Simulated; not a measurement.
Molecular dynamics of CH4BFOSi (part 2 of 2)

CH4BFOSi, SMILES FC1([SiH3])BO1; RKS PBE/def2-SVP. The geometry comes from this level: PBE0-D4/def2-TZVP.

**Trajectory as extended XYZ, continued**
```
9
Properties=species:S:1:pos:R:3:forces:R:3 step=9 time_fs=9.0 energy=-14400.15987 temperature=87.3
F    -1.0576   -0.7114   -1.3759   -0.3180  -0.1904  -0.3005
C    -0.5093    0.0023   -0.3389   -0.2001  -0.0087  -0.4772
Si    1.1586   -0.7038    0.1260    1.3194  -0.0350   0.7334
B    -1.4225    1.0142    0.3561   -0.3963   0.3039   0.2704
O    -0.6110    1.4695   -0.6114    0.1407   0.1312  -0.0356
H     1.5805    0.1846    1.3017   -0.0122  -0.3798  -0.2559
H     2.3397   -0.6589   -0.9030   -0.9492  -0.0465   0.3962
H     0.9048   -2.1346    0.6069    0.1478   0.4314  -0.2114
H    -2.3068    1.4928    1.0422    0.2679  -0.2061  -0.1195
9
Properties=species:S:1:pos:R:3:forces:R:3 step=10 time_fs=10.0 energy=-14400.15033 temperature=81.9
F    -1.0532   -0.7108   -1.3757   -0.3372  -0.1963  -0.3104
C    -0.5089    0.0040   -0.3381   -0.2279   0.1219  -0.4323
Si    1.1591   -0.7043    0.1284    1.3494   0.0278   0.7570
B    -1.4278    1.0151    0.3612    0.0808   0.2166  -0.2021
O    -0.6108    1.4722   -0.6131   -0.0720  -0.0212   0.2316
H     1.5760    0.1833    1.3135   -0.0205  -0.4232  -0.3232
H     2.3502   -0.6622   -0.8993   -1.0149  -0.0438   0.4509
H     0.8924   -2.1325    0.6067    0.1669   0.4102  -0.2077
H    -2.3072    1.4859    1.0378    0.0754  -0.0920   0.0363
9
Properties=species:S:1:pos:R:3:forces:R:3 step=11 time_fs=11.0 energy=-14400.15248 temperature=92.0
F    -1.0492   -0.7104   -1.3757   -0.3398  -0.1848  -0.2948
C    -0.5083    0.0062   -0.3370   -0.2506   0.2246  -0.3965
Si    1.1604   -0.7046    0.1311    1.2518   0.1002   0.7837
B    -1.4326    1.0164    0.3662    0.5365   0.1007  -0.6524
O    -0.6108    1.4748   -0.6144   -0.2489  -0.1439   0.4549
H     1.5734    0.1750    1.3240   -0.0129  -0.4164  -0.3372
H     2.3500   -0.6649   -0.8912   -0.9707  -0.0384   0.4156
H     0.8796   -2.1261    0.6042    0.1755   0.3229  -0.1843
H    -2.3077    1.4787    1.0318   -0.1409   0.0349   0.2110
9
Properties=species:S:1:pos:R:3:forces:R:3 step=12 time_fs=12.0 energy=-14400.16328 temperature=107.0
F    -1.0454   -0.7106   -1.3758   -0.3405  -0.1642  -0.2792
C    -0.5079    0.0087   -0.3365   -0.2472   0.3031  -0.3441
Si    1.1625   -0.7051    0.1339    1.0199   0.1729   0.8110
B    -1.4366    1.0179    0.3708    0.9078   0.0004  -1.0369
O    -0.6106    1.4777   -0.6151   -0.3923  -0.2473   0.6327
H     1.5682    0.1592    1.3335    0.0213  -0.3547  -0.2918
H     2.3406   -0.6659   -0.8792   -0.8223  -0.0311   0.2988
H     0.8676   -2.1167    0.6002    0.1725   0.1830  -0.1499
H    -2.3109    1.4743    1.0239   -0.3192   0.1379   0.3593
9
Properties=species:S:1:pos:R:3:forces:R:3 step=13 time_fs=13.0 energy=-14400.17542 temperature=133.5
F    -1.0411   -0.7108   -1.3760   -0.3499  -0.1457  -0.2789
C    -0.5082    0.0114   -0.3366   -0.1905   0.3449  -0.2721
Si    1.1656   -0.7055    0.1365    0.6508   0.2161   0.8675
B    -1.4398    1.0197    0.3744    1.1441  -0.0625  -1.2999
O    -0.6104    1.4806   -0.6153   -0.4982  -0.3144   0.7526
H     1.5618    0.1391    1.3422    0.0720  -0.2635  -0.2051
H     2.3244   -0.6652   -0.8645   -0.5777  -0.0226   0.1052
H     0.8540   -2.1082    0.5935    0.1728   0.0474  -0.1177
H    -2.3159    1.4724    1.0172   -0.4234   0.2003   0.4483
9
Properties=species:S:1:pos:R:3:forces:R:3 step=14 time_fs=14.0 energy=-14400.18345 temperature=141.9
F    -1.0364   -0.7105   -1.3765   -0.3636  -0.1335  -0.2856
C    -0.5091    0.0142   -0.3365   -0.0842   0.3551  -0.2036
Si    1.1695   -0.7056    0.1392    0.1810   0.2189   0.9185
B    -1.4423    1.0213    0.3765    1.1905  -0.0603  -1.3985
O    -0.6108    1.4836   -0.6151   -0.5638  -0.3458   0.8188
H     1.5568    0.1168    1.3477    0.1364  -0.1421  -0.0650
H     2.3054   -0.6645   -0.8496   -0.2701  -0.0124  -0.1429
H     0.8374   -2.0999    0.5846    0.1794  -0.0796  -0.0858
H    -2.3243    1.4720    1.0139   -0.4055   0.1998   0.4440
9
Properties=species:S:1:pos:R:3:forces:R:3 step=15 time_fs=15.0 energy=-14400.18541 temperature=135.9
F    -1.0324   -0.7099   -1.3773   -0.3667  -0.1135  -0.2783
C    -0.5099    0.0169   -0.3364    0.0209   0.3426  -0.1555
Si    1.1735   -0.7050    0.1421   -0.2859   0.1780   0.9453
B    -1.4434    1.0229    0.3778    0.9824   0.0355  -1.2963
O    -0.6118    1.4869   -0.6141   -0.5898  -0.3506   0.8382
H     1.5518    0.0939    1.3532    0.2067  -0.0136   0.0904
H     2.2864   -0.6642   -0.8391    0.0328   0.0010  -0.3807
H     0.8200   -2.0927    0.5743    0.1898  -0.1809  -0.0605
H    -2.3389    1.4737    1.0160   -0.1902   0.1014   0.2974
9
Properties=species:S:1:pos:R:3:forces:R:3 step=16 time_fs=16.0 energy=-14400.18052 temperature=134.2
F    -1.0290   -0.7096   -1.3785   -0.3489  -0.0731  -0.2405
C    -0.5104    0.0196   -0.3360    0.1145   0.2928  -0.1368
Si    1.1774   -0.7041    0.1453   -0.6711   0.1668   0.9717
B    -1.4431    1.0247    0.3785    0.6167   0.1678  -1.0553
O    -0.6126    1.4898   -0.6122   -0.5789  -0.3197   0.8045
H     1.5489    0.0715    1.3637    0.2585   0.0760   0.1832
H     2.2686   -0.6644   -0.8353    0.2842   0.0179  -0.5659
H     0.8040   -2.0855    0.5626    0.1946  -0.2848  -0.0342
H    -2.3556    1.4762    1.0238    0.1305  -0.0438   0.0733
9
Properties=species:S:1:pos:R:3:forces:R:3 step=17 time_fs=17.0 energy=-14400.17377 temperature=118.9
F    -1.0260   -0.7097   -1.3799   -0.3153  -0.0179  -0.1805
C    -0.5107    0.0218   -0.3349    0.1882   0.2312  -0.1416
Si    1.1810   -0.7032    0.1488   -0.9186   0.1762   0.9850
B    -1.4424    1.0270    0.3779    0.2697   0.2511  -0.7919
O    -0.6131    1.4929   -0.6094   -0.5388  -0.2722   0.7299
H     1.5505    0.0516    1.3778    0.2818   0.1147   0.1965
H     2.2545   -0.6656   -0.8380    0.4329   0.0337  -0.6596
H     0.7904   -2.0803    0.5513    0.1993  -0.3613  -0.0139
H    -2.3689    1.4759    1.0341    0.4010  -0.1556  -0.1239
9
Properties=species:S:1:pos:R:3:forces:R:3 step=18 time_fs=18.0 energy=-14400.17604 temperature=116.1
F    -1.0234   -0.7097   -1.3819   -0.2717   0.0459  -0.1090
C    -0.5107    0.0237   -0.3337    0.2322   0.1769  -0.1534
Si    1.1838   -0.7024    0.1527   -1.0177   0.1276   0.9246
B    -1.4416    1.0295    0.3767    0.0515   0.2427  -0.5938
O    -0.6134    1.4961   -0.6056   -0.4738  -0.2187   0.6240
H     1.5563    0.0334    1.3923    0.2867   0.1277   0.1741
H     2.2457   -0.6677   -0.8472    0.4437   0.0439  -0.6282
H     0.7769   -2.0802    0.5407    0.2225  -0.3520  -0.0135
H    -2.3747    1.4717    1.0424    0.5266  -0.1941  -0.2248
9
Properties=species:S:1:pos:R:3:forces:R:3 step=19 time_fs=19.0 energy=-14400.18891 temperature=113.3
F    -1.0212   -0.7095   -1.3843   -0.2245   0.1119  -0.0330
C    -0.5107    0.0259   -0.3328    0.2648   0.1130  -0.1609
Si    1.1857   -0.7019    0.1568   -0.9893   0.0516   0.8140
B    -1.4408    1.0320    0.3760   -0.0476   0.1595  -0.4688
O    -0.6139    1.4984   -0.6012   -0.3877  -0.1430   0.4909
H     1.5662    0.0174    1.4078    0.2653   0.1047   0.1021
H     2.2427   -0.6679   -0.8606    0.3375   0.0458  -0.4874
H     0.7625   -2.0847    0.5294    0.2658  -0.2727  -0.0269
H    -2.3726    1.4661    1.0476    0.5157  -0.1710  -0.2300
9
Properties=species:S:1:pos:R:3:forces:R:3 step=20 time_fs=20.0 energy=-14400.20463 temperature=123.4
F    -1.0192   -0.7090   -1.3865   -0.1834   0.1711   0.0304
C    -0.5108    0.0285   -0.3323    0.3082   0.0303  -0.1594
Si    1.1871   -0.7017    0.1612   -0.8652  -0.0186   0.6778
B    -1.4392    1.0349    0.3748   -0.0983   0.0330  -0.3610
O    -0.6143    1.5002   -0.5967   -0.2676  -0.0405   0.3164
H     1.5780    0.0053    1.4249    0.2214   0.0474  -0.0224
H     2.2447   -0.6671   -0.8769    0.1503   0.0426  -0.2655
H     0.7492   -2.0921    0.5187    0.3186  -0.1536  -0.0448
H    -2.3645    1.4607    1.0500    0.4159  -0.1116  -0.1714
```

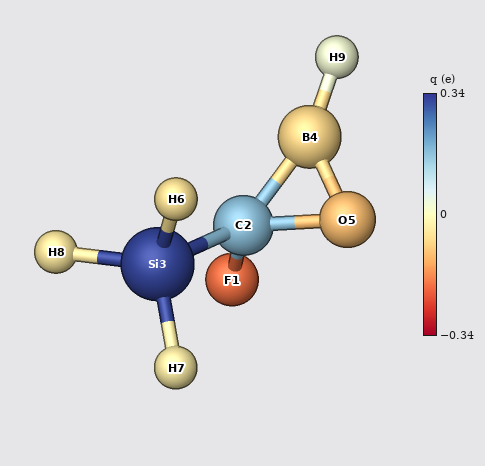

**Figure 1.** Mulliken charges, as the colour of each atom (ball-and-stick view, seen at an oblique angle; atoms are numbered from 1 in the order of the input). By element: F −0.20, C +0.17, Si +0.32, B −0.08, O −0.11 and H −0.06 to +0.03 e.

This output came from the following input.

**Input**
```yaml
crystal:
  periodic: [false, false, false]
  atoms:
    - {symbol: F, position_ang: [-1.108377, -0.710604, -1.372594]}
    - {symbol: C, position_ang: [-0.528332, -0.011095, -0.346454]}
    - {symbol: Si, position_ang: [1.167500, -0.687249, 0.125297]}
    - {symbol: B, position_ang: [-1.400993, 1.015177, 0.351821]}
    - {symbol: O, position_ang: [-0.582766, 1.439423, -0.611175]}
    - {symbol: H, position_ang: [1.669014, 0.135459, 1.253733]}
    - {symbol: H, position_ang: [2.092003, -0.602382, -1.032344]}
    - {symbol: H, position_ang: [1.005624, -2.098614, 0.550668]}
    - {symbol: H, position_ang: [-2.225076, 1.473483, 1.063947]}
basis:
  gaussian: {orbitals: def2-SVP}
hamiltonian: {xc: {name: PBE}}
md: {timestep: 1 fs, n_steps: 20, ensemble: nvt_langevin, temperature: 300, initial_velocities: maxwell_boltzmann, friction: 0.01, seed: 910}
```

Launch command:
```bash
dft run in.yaml --threads 2 --pin off --events-out ev --progress --plain --max-ram 4352MiB
```

**Results in brief**

```csv
quantity,value
outcome,finished
mean temperature over the second half,118 K
trajectory,"20 steps, 20 fs"
ensemble,nvt_langevin
temperature in the input,300 K
time step,1 fs
potential energy (last step),−14400.2047 eV
SCF solution under orbital rotations (last step),stable
largest force (length of the vector) (last step),1.099 eV/Å
dipole moment (last step),1.29 D
hardware,"2 threads of Arm Neoverse V2, 23 GiB of memory available, shared host"
wall time,31 s (CPU time 59 s)
peak memory,0.4 GiB
```

**Notes**

So short a trajectory is not equilibrated. The logged temperature at the start can lie below the typed one, since it is counted over all degrees of freedom. The mean temperature stays far from the 300 K of the thermostat over the second half: the run isn't equilibrated.
